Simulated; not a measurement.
# CH8ClNOSi: molecular dynamics (part 2 of 5)

The same run, continued: CH8ClNOSi; UKS revPBE-D4/STO-3G. It belongs to a series of runs on one base structure; here: dynamics from the start.

Geometry of the input (Å):
```
Si -0.2535  -0.9253  -0.0269
Cl -0.1766  0.1826  2.2025
H  -1.0012  -0.1530  -1.0087
H  0.9134  -1.7842  0.0199
N  -1.5007  -2.0393  0.3820
H  1.0520  0.7185  1.0727
O  1.1914  0.5511  -0.1766
C  0.9436  1.7609  -0.8379
H  -1.3482  -2.7866  1.0394
H  -2.4688  -1.7605  0.4029
H  0.7195  1.5484  -1.8848
H  0.0966  2.2942  -0.3982
H  1.8325  2.3932  -0.7864
```

## What the program printed, continued
```
md step    93: t =    46.50 fs  T =   459.8 K  F+E_penalty+E_count = -24811.68770074 eV  E_kin = 0.653744 eV  conserved = -24811.03395638 eV  (29 SCF iters, 3 dispersion substeps)
md step    94: t =    47.00 fs  T =   477.1 K  F+E_penalty+E_count = -24811.71266470 eV  E_kin = 0.678361 eV  conserved = -24811.03430345 eV  (28 SCF iters, 3 dispersion substeps)
md step    95: t =    47.50 fs  T =   488.2 K  F+E_penalty+E_count = -24811.72857002 eV  E_kin = 0.694114 eV  conserved = -24811.03445598 eV  (27 SCF iters, 3 dispersion substeps)
md step    96: t =    48.00 fs  T =   492.1 K  F+E_penalty+E_count = -24811.73429829 eV  E_kin = 0.699729 eV  conserved = -24811.03456953 eV  (29 SCF iters, 3 dispersion substeps)
md step    97: t =    48.50 fs  T =   488.8 K  F+E_penalty+E_count = -24811.72993059 eV  E_kin = 0.695068 eV  conserved = -24811.03486289 eV  (28 SCF iters, 3 dispersion substeps)
md step    98: t =    49.00 fs  T =   477.3 K  F+E_penalty+E_count = -24811.71380590 eV  E_kin = 0.678650 eV  conserved = -24811.03515632 eV  (28 SCF iters, 3 dispersion substeps)
md step    99: t =    49.50 fs  T =   457.4 K  F+E_penalty+E_count = -24811.68511689 eV  E_kin = 0.650352 eV  conserved = -24811.03476496 eV  (27 SCF iters, 3 dispersion substeps)
md step   100: t =    50.00 fs  T =   435.3 K  F+E_penalty+E_count = -24811.65253060 eV  E_kin = 0.619000 eV  conserved = -24811.03353026 eV  (27 SCF iters, 3 dispersion substeps)
md step   101: t =    50.50 fs  T =   423.5 K  F+E_penalty+E_count = -24811.63481589 eV  E_kin = 0.602091 eV  conserved = -24811.03272486 eV  (27 SCF iters, 3 dispersion substeps)
md step   102: t =    51.00 fs  T =   428.5 K  F+E_penalty+E_count = -24811.64295408 eV  E_kin = 0.609337 eV  conserved = -24811.03361743 eV  (27 SCF iters, 3 dispersion substeps)
md step   103: t =    51.50 fs  T =   441.8 K  F+E_penalty+E_count = -24811.66359792 eV  E_kin = 0.628190 eV  conserved = -24811.03540826 eV  (27 SCF iters, 3 dispersion substeps)
md step   104: t =    52.00 fs  T =   445.8 K  F+E_penalty+E_count = -24811.67014270 eV  E_kin = 0.633893 eV  conserved = -24811.03624972 eV  (27 SCF iters, 3 dispersion substeps)
md step   105: t =    52.50 fs  T =   431.0 K  F+E_penalty+E_count = -24811.64841834 eV  E_kin = 0.612867 eV  conserved = -24811.03555166 eV  (28 SCF iters, 3 dispersion substeps)
md step   106: t =    53.00 fs  T =   402.4 K  F+E_penalty+E_count = -24811.60622552 eV  E_kin = 0.572092 eV  conserved = -24811.03413326 eV  (28 SCF iters, 3 dispersion substeps)
md step   107: t =    53.50 fs  T =   372.6 K  F+E_penalty+E_count = -24811.56278256 eV  E_kin = 0.529814 eV  conserved = -24811.03296846 eV  (28 SCF iters, 3 dispersion substeps)
md step   108: t =    54.00 fs  T =   353.2 K  F+E_penalty+E_count = -24811.53461021 eV  E_kin = 0.502148 eV  conserved = -24811.03246227 eV  (28 SCF iters, 3 dispersion substeps)
md step   109: t =    54.50 fs  T =   349.1 K  F+E_penalty+E_count = -24811.52887701 eV  E_kin = 0.496333 eV  conserved = -24811.03254417 eV  (28 SCF iters, 3 dispersion substeps)
md step   110: t =    55.00 fs  T =   359.3 K  F+E_penalty+E_count = -24811.54391015 eV  E_kin = 0.510944 eV  conserved = -24811.03296625 eV  (28 SCF iters, 3 dispersion substeps)
md step   111: t =    55.50 fs  T =   379.4 K  F+E_penalty+E_count = -24811.57289475 eV  E_kin = 0.539432 eV  conserved = -24811.03346248 eV  (27 SCF iters, 3 dispersion substeps)
md step   112: t =    56.00 fs  T =   404.0 K  F+E_penalty+E_count = -24811.60824193 eV  E_kin = 0.574452 eV  conserved = -24811.03378961 eV  (28 SCF iters, 3 dispersion substeps)
md step   113: t =    56.50 fs  T =   430.1 K  F+E_penalty+E_count = -24811.64541689 eV  E_kin = 0.611597 eV  conserved = -24811.03381994 eV  (28 SCF iters, 3 dispersion substeps)
md step   114: t =    57.00 fs  T =   457.7 K  F+E_penalty+E_count = -24811.68456286 eV  E_kin = 0.650848 eV  conserved = -24811.03371504 eV  (27 SCF iters, 3 dispersion substeps)
md step   115: t =    57.50 fs  T =   487.9 K  F+E_penalty+E_count = -24811.72771714 eV  E_kin = 0.693764 eV  conserved = -24811.03395303 eV  (26 SCF iters, 3 dispersion substeps)
md step   116: t =    58.00 fs  T =   518.3 K  F+E_penalty+E_count = -24811.77189637 eV  E_kin = 0.737012 eV  conserved = -24811.03488465 eV  (26 SCF iters, 3 dispersion substeps)
md step   117: t =    58.50 fs  T =   540.6 K  F+E_penalty+E_count = -24811.80466857 eV  E_kin = 0.768637 eV  conserved = -24811.03603161 eV  (26 SCF iters, 3 dispersion substeps)
md step   118: t =    59.00 fs  T =   545.3 K  F+E_penalty+E_count = -24811.81149653 eV  E_kin = 0.775339 eV  conserved = -24811.03615738 eV  (27 SCF iters, 3 dispersion substeps)
md step   119: t =    59.50 fs  T =   533.1 K  F+E_penalty+E_count = -24811.79271652 eV  E_kin = 0.758010 eV  conserved = -24811.03470670 eV  (27 SCF iters, 3 dispersion substeps)
md step   120: t =    60.00 fs  T =   518.2 K  F+E_penalty+E_count = -24811.76989274 eV  E_kin = 0.736793 eV  conserved = -24811.03309988 eV  (27 SCF iters, 3 dispersion substeps)
md step   121: t =    60.50 fs  T =   514.9 K  F+E_penalty+E_count = -24811.76549211 eV  E_kin = 0.732171 eV  conserved = -24811.03332139 eV  (27 SCF iters, 3 dispersion substeps)
md step   122: t =    61.00 fs  T =   521.1 K  F+E_penalty+E_count = -24811.77610568 eV  E_kin = 0.740977 eV  conserved = -24811.03512877 eV  (27 SCF iters, 3 dispersion substeps)
md step   123: t =    61.50 fs  T =   520.0 K  F+E_penalty+E_count = -24811.77572104 eV  E_kin = 0.739319 eV  conserved = -24811.03640178 eV  (27 SCF iters, 3 dispersion substeps)
md step   124: t =    62.00 fs  T =   498.5 K  F+E_penalty+E_count = -24811.74474224 eV  E_kin = 0.708816 eV  conserved = -24811.03592636 eV  (27 SCF iters, 3 dispersion substeps)
md step   125: t =    62.50 fs  T =   459.8 K  F+E_penalty+E_count = -24811.68800847 eV  E_kin = 0.653706 eV  conserved = -24811.03430297 eV  (27 SCF iters, 3 dispersion substeps)
md step   126: t =    63.00 fs  T =   418.3 K  F+E_penalty+E_count = -24811.62755008 eV  E_kin = 0.594767 eV  conserved = -24811.03278316 eV  (27 SCF iters, 3 dispersion substeps)
md step   127: t =    63.50 fs  T =   388.7 K  F+E_penalty+E_count = -24811.58482014 eV  E_kin = 0.552673 eV  conserved = -24811.03214751 eV  (27 SCF iters, 3 dispersion substeps)
md step   128: t =    64.00 fs  T =   377.2 K  F+E_penalty+E_count = -24811.56875956 eV  E_kin = 0.536325 eV  conserved = -24811.03243477 eV  (27 SCF iters, 3 dispersion substeps)
md step   129: t =    64.50 fs  T =   380.8 K  F+E_penalty+E_count = -24811.57463880 eV  E_kin = 0.541441 eV  conserved = -24811.03319801 eV  (27 SCF iters, 3 dispersion substeps)
md step   130: t =    65.00 fs  T =   391.5 K  F+E_penalty+E_count = -24811.59050871 eV  E_kin = 0.556643 eV  conserved = -24811.03386538 eV  (26 SCF iters, 3 dispersion substeps)
md step   131: t =    65.50 fs  T =   402.2 K  F+E_penalty+E_count = -24811.60594275 eV  E_kin = 0.571924 eV  conserved = -24811.03401830 eV  (26 SCF iters, 3 dispersion substeps)
md step   132: t =    66.00 fs  T =   411.4 K  F+E_penalty+E_count = -24811.61850802 eV  E_kin = 0.584918 eV  conserved = -24811.03359046 eV  (26 SCF iters, 3 dispersion substeps)
md step   133: t =    66.50 fs  T =   423.1 K  F+E_penalty+E_count = -24811.63463120 eV  E_kin = 0.601657 eV  conserved = -24811.03297430 eV  (26 SCF iters, 3 dispersion substeps)
md step   134: t =    67.00 fs  T =   443.5 K  F+E_penalty+E_count = -24811.66351677 eV  E_kin = 0.630649 eV  conserved = -24811.03286755 eV  (27 SCF iters, 3 dispersion substeps)
md step   135: t =    67.50 fs  T =   473.5 K  F+E_penalty+E_count = -24811.70695456 eV  E_kin = 0.673201 eV  conserved = -24811.03375314 eV  (26 SCF iters, 3 dispersion substeps)
md step   136: t =    68.00 fs  T =   504.6 K  F+E_penalty+E_count = -24811.75282559 eV  E_kin = 0.717527 eV  conserved = -24811.03529882 eV  (27 SCF iters, 3 dispersion substeps)
md step   137: t =    68.50 fs  T =   523.5 K  F+E_penalty+E_count = -24811.78059506 eV  E_kin = 0.744308 eV  conserved = -24811.03628724 eV  (27 SCF iters, 3 dispersion substeps)
md step   138: t =    69.00 fs  T =   522.9 K  F+E_penalty+E_count = -24811.77903675 eV  E_kin = 0.743545 eV  conserved = -24811.03549149 eV  (27 SCF iters, 3 dispersion substeps)
md step   139: t =    69.50 fs  T =   513.0 K  F+E_penalty+E_count = -24811.76267417 eV  E_kin = 0.729450 eV  conserved = -24811.03322458 eV  (27 SCF iters, 3 dispersion substeps)
md step   140: t =    70.00 fs  T =   516.0 K  F+E_penalty+E_count = -24811.76548133 eV  E_kin = 0.733709 eV  conserved = -24811.03177189 eV  (27 SCF iters, 3 dispersion substeps)
md step   141: t =    70.50 fs  T =   545.1 K  F+E_penalty+E_count = -24811.80810803 eV  E_kin = 0.775105 eV  conserved = -24811.03300313 eV  (27 SCF iters, 3 dispersion substeps)
md step   142: t =    71.00 fs  T =   588.3 K  F+E_penalty+E_count = -24811.87238367 eV  E_kin = 0.836538 eV  conserved = -24811.03584608 eV  (27 SCF iters, 3 dispersion substeps)
md step   143: t =    71.50 fs  T =   617.8 K  F+E_penalty+E_count = -24811.91614030 eV  E_kin = 0.878417 eV  conserved = -24811.03772297 eV  (27 SCF iters, 3 dispersion substeps)
md step   144: t =    72.00 fs  T =   613.4 K  F+E_penalty+E_count = -24811.90965752 eV  E_kin = 0.872191 eV  conserved = -24811.03746644 eV  (27 SCF iters, 3 dispersion substeps)
md step   145: t =    72.50 fs  T =   575.5 K  F+E_penalty+E_count = -24811.85399128 eV  E_kin = 0.818239 eV  conserved = -24811.03575241 eV  (27 SCF iters, 3 dispersion substeps)
md step   146: t =    73.00 fs  T =   519.6 K  F+E_penalty+E_count = -24811.77269396 eV  E_kin = 0.738837 eV  conserved = -24811.03385714 eV  (27 SCF iters, 3 dispersion substeps)
md step   147: t =    73.50 fs  T =   464.6 K  F+E_penalty+E_count = -24811.69332875 eV  E_kin = 0.660658 eV  conserved = -24811.03267082 eV  (26 SCF iters, 3 dispersion substeps)
md step   148: t =    74.00 fs  T =   422.9 K  F+E_penalty+E_count = -24811.63369417 eV  E_kin = 0.601293 eV  conserved = -24811.03240160 eV  (27 SCF iters, 3 dispersion substeps)
md step   149: t =    74.50 fs  T =   397.6 K  F+E_penalty+E_count = -24811.59806591 eV  E_kin = 0.565360 eV  conserved = -24811.03270589 eV  (29 SCF iters, 3 dispersion substeps)
these checks for a lower state are left out or cut short: starts, cluster_reference, orbital_swaps, neighbouring_geometries, increment
580 factors; integrals over basis functions are off by at most 2.6e-5 eV
mean field -24810.74347133 eV, -911.7780052454 hartree, gradient 1.2e-5 eV, S^2 0.000000; 0 other end points of the search recorded, 0 dependent functions left out
the calculation of the forces begins
reference -24810.74350377 eV, -911.7780064377 hartree; 30, 30 occupied and 11, 11 virtual orbitals, 580 factors
580 factors; integrals over basis functions are off by at most 2.6e-5 eV
mean field evaluation 1184: about -24810.8507 eV, gradient 1.4e-1 eV
mean field -24810.74347133 eV, -911.7780052454 hartree, gradient 1.2e-5 eV, S^2 0.000000; 1 other end points of the search recorded, 0 dependent functions left out
the calculation of the forces begins
reference -24810.74350377 eV, -911.7780064377 hartree; 30, 30 occupied and 11, 11 virtual orbitals, 580 factors
md step   150: t =    75.00 fs  T =   386.0 K  F+E_penalty+E_count = -24811.58196251 eV  E_kin = 0.548908 eV  conserved = -24811.03305441 eV  (28 SCF iters, 3 dispersion substeps)
```

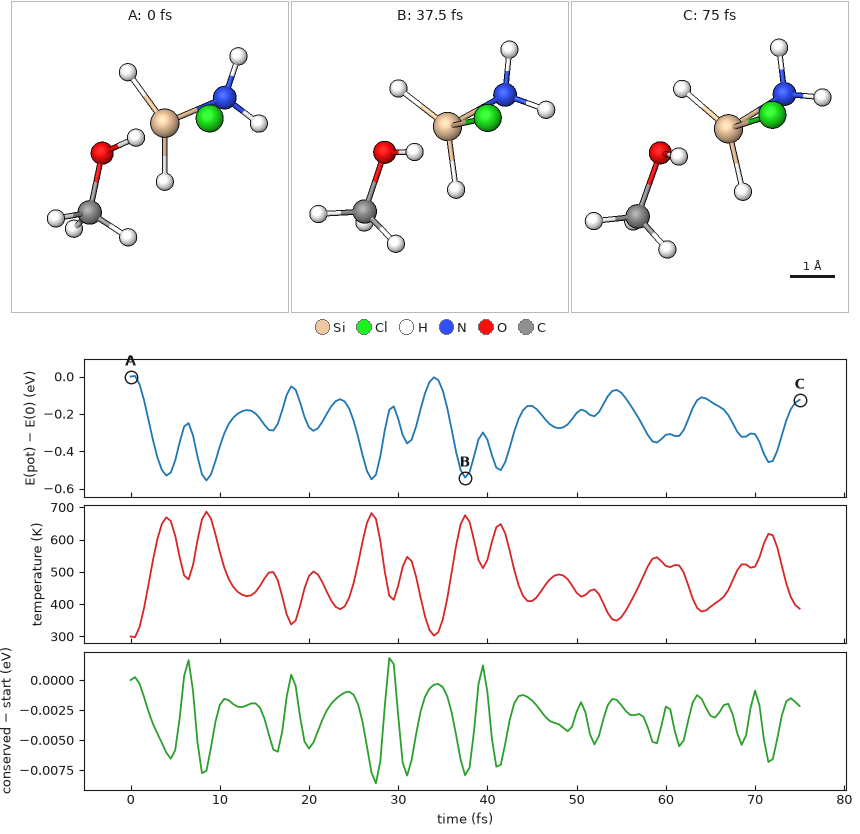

Fig. 1: Frames of the molecular dynamics (ball-and-stick, seen at a tilt) above the curves, on which the letters mark them. The trajectory kept here has 151 frames over 75 fs. The temperature starts at 300 K, ranges from 298 to 686 K and averages 481 K over the second half. The potential energy ends 0.125 eV below its first value. The conserved quantity stays within 0.01 eV. After an unweighted best fit of the last frame on the first, the root-mean-square displacement is 0.42 Å.

```
Total energy: -24811.58199495 eV, -911.8088204202 hartree
Atom 0 at    -0.307651    -0.745862     0.079617 Å, force    -0.978646    -0.731189     0.626561 eV/Å
Atom 1 at    -0.268605     0.026085     2.192078 Å, force     0.451236     0.243643    -0.217945 eV/Å
Atom 2 at    -1.260759     0.224097    -0.585929 Å, force     1.100616    -0.655960     0.008291 eV/Å
Atom 3 at     0.765430    -1.642809    -0.431061 Å, force    -0.139883     0.736288    -0.369219 eV/Å
Atom 4 at    -1.453515    -2.115431     0.404565 Å, force     0.293808    -0.095371     0.046719 eV/Å
Atom 5 at     1.295905     1.256321     0.877561 Å, force    -0.267174    -2.554739    -2.615916 eV/Å
Atom 6 at     1.272411     0.610300    -0.094270 Å, force     0.234581     4.220708     2.070669 eV/Å
Atom 7 at     1.079005     1.765440    -1.127433 Å, force     0.080817    -2.395001     0.385512 eV/Å
Atom 8 at    -0.924933    -2.955819     0.817322 Å, force     0.111111     0.407732    -0.303086 eV/Å
Atom 9 at    -1.989576    -1.812190     1.260225 Å, force    -0.780355     0.036022     0.227454 eV/Å
Atom 10 at     0.705385     1.241505    -2.014995 Å, force    -0.424198    -0.147409    -0.608912 eV/Å
Atom 11 at     0.355620     2.524093    -0.820040 Å, force    -0.490143     0.515780     0.461372 eV/Å
Atom 12 at     2.038257     2.203870    -1.417873 Å, force     0.808230     0.419496     0.288500 eV/Å
Dipole moment:     0.515234     0.553483    -0.533445 e Å
```

## Trajectory as extended XYZ (Å, eV, eV/Å), 59 of the 151 frames kept, from step=0 to step=150
```
13
Properties=species:S:1:pos:R:3:forces:R:3 step=0 time_fs=0.0 energy=-24811.45745 temperature=300.0
Si   -0.2535   -0.9253   -0.0269    0.0807   1.2224   1.1003
Cl   -0.1766    0.1826    2.2025    0.3953  -0.0746  -0.8537
H    -1.0012   -0.1530   -1.0087    0.0333  -0.0655  -0.4636
H     0.9134   -1.7842    0.0199    0.1154  -0.3492  -0.3753
N    -1.5007   -2.0393    0.3820    1.4974   0.5997  -1.5332
H     1.0520    0.7185    1.0727    0.0487  -0.1920  -3.0321
O     1.1914    0.5511   -0.1766    0.4060  -3.3145   4.9825
C     0.9436    1.7609   -0.8379   -0.7066   1.4063  -0.4253
H    -1.3482   -2.7866    1.0394    0.3362  -1.4583   1.4190
H    -2.4688   -1.7605    0.4029   -1.8976   0.6196   0.0700
H     0.7195    1.5484   -1.8848   -0.2218  -0.0496  -1.0163
H     0.0966    2.2942   -0.3982   -0.8376   0.8517   0.1892
H     1.8325    2.3932   -0.7864    0.7506   0.8040  -0.0613
13
Properties=species:S:1:pos:R:3:forces:R:3 step=3 time_fs=1.5 energy=-24811.58254 temperature=387.0
Si   -0.2558   -0.9205   -0.0282    0.2637   0.4214   1.5798
Cl   -0.1761    0.1835    2.2066    0.3508  -0.0723  -0.9193
H    -0.9763   -0.1701   -1.0081   -0.3292   0.2946  -0.8710
H     0.9032   -1.7957   -0.0316    0.0709  -0.2547  -0.3371
N    -1.5079   -2.0530    0.3796    1.9204   0.0218  -0.9544
H     1.0200    0.7508    1.0542    0.2600  -0.3880  -2.8599
O     1.1981    0.5544   -0.1707    0.1051  -2.9047   4.9659
C     0.9452    1.7584   -0.8427    0.3537   1.7067  -1.0532
H    -1.3283   -2.8239    1.0422   -0.0194  -0.4081   0.5802
H    -2.4754   -1.7585    0.4138   -1.7315   0.4589   0.2453
H     0.6956    1.5434   -1.8894   -0.0840  -0.0720  -0.7974
H     0.1267    2.3226   -0.4212   -1.2970   0.9825   0.5716
H     1.8522    2.4039   -0.8114    0.1365   0.2142  -0.1505
13
Properties=species:S:1:pos:R:3:forces:R:3 step=5 time_fs=2.5 energy=-24811.79589 temperature=535.5
Si   -0.2572   -0.9171   -0.0285    0.3024  -0.0549   1.8072
Cl   -0.1756    0.1840    2.2089    0.3203  -0.0928  -1.0437
H    -0.9631   -0.1785   -1.0176   -0.4233   0.4114  -0.9598
H     0.8974   -1.8066   -0.0700   -0.0238  -0.1241  -0.3016
N    -1.5111   -2.0620    0.3771    1.0489  -0.3634  -0.3623
H     1.0015    0.7680    1.0075    0.3983  -0.4395  -2.3756
O     1.2026    0.5544   -0.1630   -0.1121  -2.3699   4.4431
C     0.9464    1.7583   -0.8469    0.4452   2.1281  -1.4094
H    -1.3147   -2.8553    1.0523   -0.3343   0.5640  -0.1601
H    -2.5010   -1.7514    0.4237   -0.4542   0.0072   0.3183
H     0.6785    1.5393   -1.9023    0.0907  -0.0399  -0.2744
H     0.1318    2.3530   -0.4303   -0.9390   0.5958   0.4904
H     1.8679    2.4145   -0.8298   -0.3192  -0.2220  -0.1720
13
Properties=species:S:1:pos:R:3:forces:R:3 step=8 time_fs=4.0 energy=-24811.98818 temperature=669.0
Si   -0.2592   -0.9120   -0.0277    0.0910  -0.5523   1.8199
Cl   -0.1748    0.1848    2.2120    0.2317  -0.1849  -1.2732
H    -0.9505   -0.1840   -1.0485   -0.2804   0.3166  -0.6937
H     0.8878   -1.8246   -0.1329   -0.1966   0.1150  -0.2212
N    -1.5148   -2.0760    0.3729   -0.3644  -0.4382   0.1113
H     0.9810    0.7863    0.8985    0.4037  -0.1782  -0.3337
O     1.2093    0.5519   -0.1467   -0.2196  -1.5343   2.1558
C     0.9489    1.7616   -0.8553   -0.1002   2.6452  -1.6316
H    -1.3009   -2.8905    1.0634   -0.6074   1.4059  -0.7503
H    -2.5435   -1.7420    0.4443    1.3335  -0.5970   0.3177
H     0.6549    1.5324   -1.9249    0.3394   0.0159   0.5282
H     0.1250    2.4072   -0.4359    0.0657  -0.3744   0.1120
H     1.8849    2.4255   -0.8604   -0.6962  -0.6392  -0.1412
13
Properties=species:S:1:pos:R:3:forces:R:3 step=10 time_fs=5.0 energy=-24811.90715 temperature=612.2
Si   -0.2604   -0.9088   -0.0264   -0.1726  -0.7324   1.5833
Cl   -0.1741    0.1853    2.2136    0.1499  -0.2710  -1.3903
H    -0.9458   -0.1837   -1.0777   -0.0659   0.1228  -0.3092
H     0.8793   -1.8356   -0.1776   -0.2923   0.2602  -0.1463
N    -1.5174   -2.0857    0.3702   -0.8288  -0.1609   0.0634
H     0.9721    0.7961    0.8193   -0.0232   0.4406   2.4857
O     1.2136    0.5489   -0.1340    0.1259  -1.3064  -0.9095
C     0.9505    1.7664   -0.8626   -0.5251   2.5757  -1.5531
H    -1.2985   -2.8983    1.0626   -0.5979   1.4122  -0.7135
H    -2.5584   -1.7420    0.4618    1.8593  -0.7595   0.2714
H     0.6430    1.5280   -1.9348    0.4222   0.0348   0.8182
H     0.1198    2.4403   -0.4378    0.6111  -0.9288  -0.1014
H     1.8884    2.4257   -0.8825   -0.6624  -0.6871  -0.0987
```

Timing: the revPBE-D4/STO-3G dynamics run behind this (13 atoms in its input) took 10 min on one thread of Arm Neoverse V1, with a peak memory of 0.11 GiB. Launch command: `dft run input.yaml --threads 1 --pin off --max-ram 2048MiB --backend cpu --events-out ev --progress --plain --runs-dir out`. The host was shared with other jobs. The program was a development build.
